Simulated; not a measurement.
## Electronic structure of FGaH2 (SMILES [F][GaH2]) in real space

```yaml
atoms:
  - { symbol: F, position_ang: [-0.5535, -0.4990, 1.4478] }
  - { symbol: Ga, position_ang: [0.0576, 0.0221, -0.1170] }
  - { symbol: H, position_ang: [-0.8819, -0.3280, -1.3062] }
  - { symbol: H, position_ang: [1.4333, 0.7444, -0.0448] }
```

Geometry: PBE0-D4/def2-TZVP.

Level of theory: RKS PBE0-D4/def2-TZVPP.

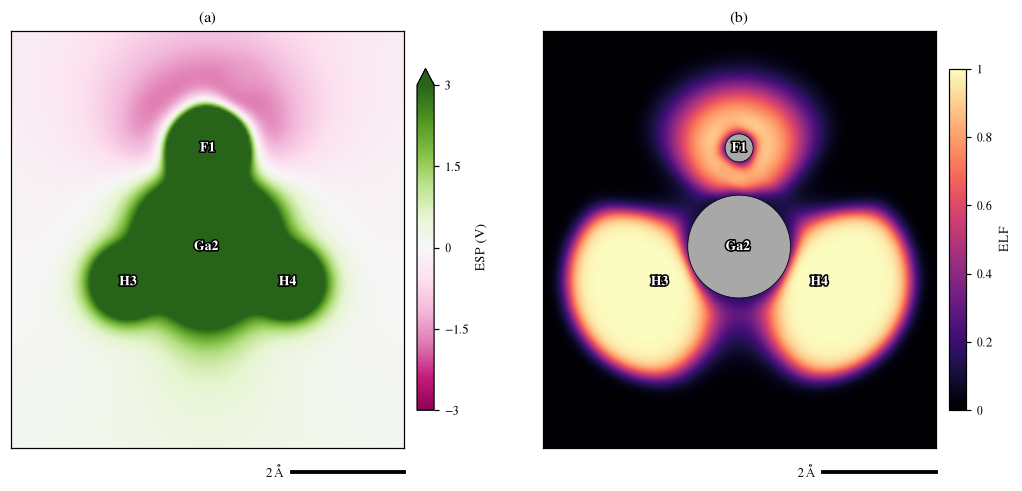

Figure 1. (a) electrostatic potential; (b) electron localisation function on the molecular plane. Grey discs cover the atomic cores in the ELF map.

Q: Interpret the plot.

A: Atoms in the plane: F, Ga and H.
Ga–F (1.76 Å): the ELF peaks at about 0.85 in the valence shell of F, 0.5 Å from its nucleus, and is about 0.15 at the midpoint.
Ga–H (1.56 Å): the ELF climbs to about 1 towards the hydrogen.
The ELF also peaks beside F1, away from the bonds: lone-pair regions.
In this plane, outside the dense part of the molecule, the potential is most negative (−1.7 V) near F1.

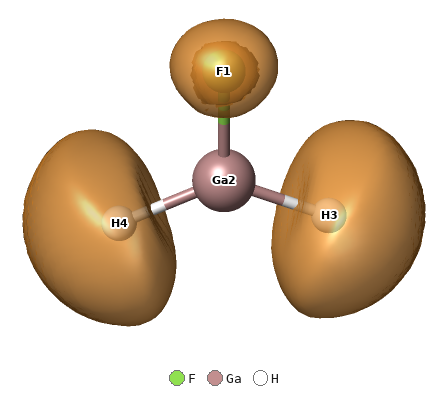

Figure 2. Isosurface of the electron localisation function at 0.8 (orange), seen at a tilt. Only the valence region is drawn (cores and ρ < 0.01 e/Å³ removed).

Q: Identify the bonds, lone pairs and shells in this picture.

A: The surface consists of two regions around hydrogen nuclei and one region wrapped around F (its valence shell).

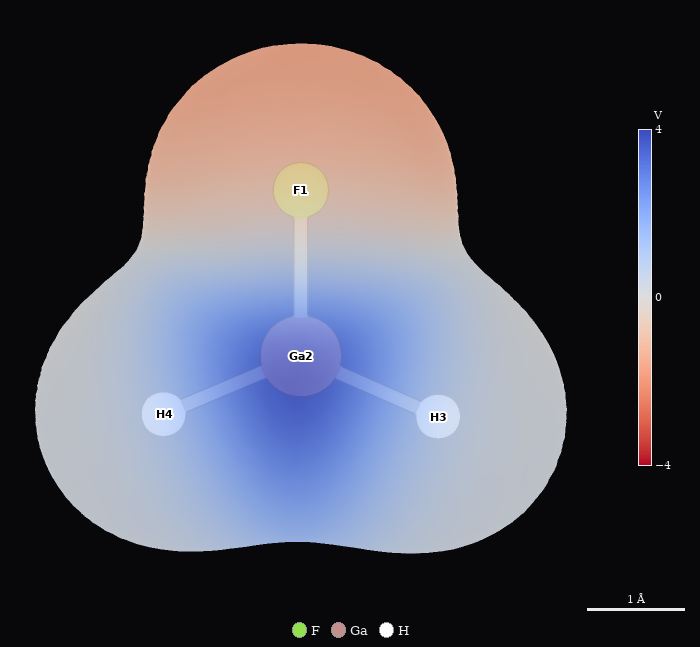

Figure 3. The electrostatic potential painted on the density surface at 0.002 e/bohr³, seen at a tilt; red is negative and blue positive.

Q: Where is the surface potential most negative and most positive?

A: The most negative region (about −1.6 V, or −37 kcal/mol for a unit charge) lies over F1, the most positive (about +3.6 V, or +83 kcal/mol for a unit charge) over Ga2.

Cost: the PBE0-D4/def2-TZVPP single point behind this (4 atoms in its input) took 2.5 s (wall time) on 2 threads (processor not recorded). Launch command: `dft run in.yaml --threads 2 --pin off --events-out ev --progress --plain --max-ram 32768MiB --backend cpu`. The program was a development build.
